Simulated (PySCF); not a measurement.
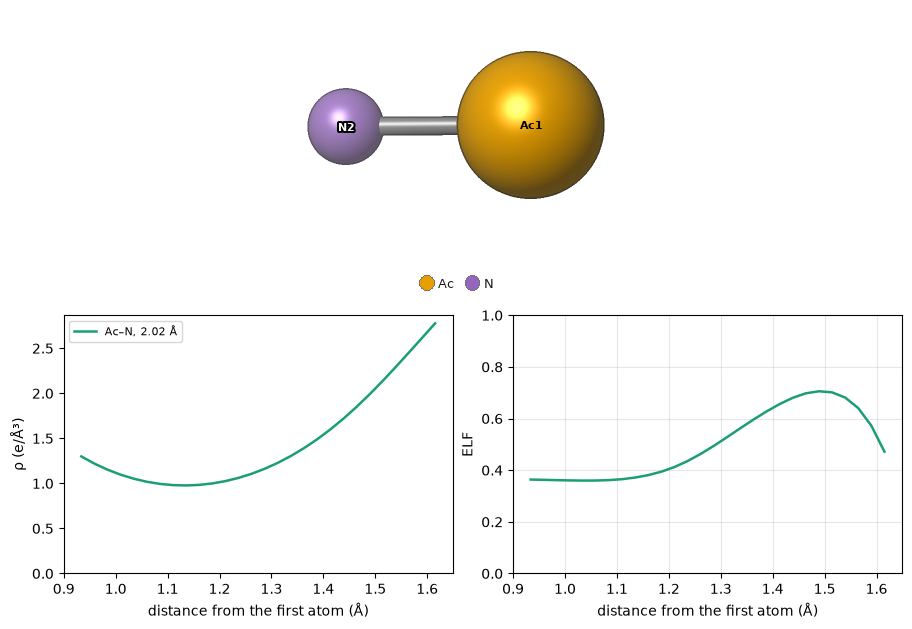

*AcN (triplet). Electron density and ELF along straight lines between neighbouring atoms. The curves leave out the atomic cores. The structure is drawn too.*

The calculation used PBE0/ANO-RCC-VDZP, spin-free X2C-1e, Gaussian nucleus, at a bond length of 2.019 Å in PySCF.

```xyz
2

Ac    0.0000    0.0000   -0.1173
N     0.0000    0.0000    1.9017
```

Q: What can be read from the curves?

A: Ac–N (2.02 Å): ρ at the midpoint is about 1.1 e/Å³, with its minimum of 0.98 e/Å³ about 1.1 Å from Ac; the ELF peaks at about 0.70 in the valence shell of N, 0.5 Å from its nucleus, and drops to about 0.35 between the two atoms.
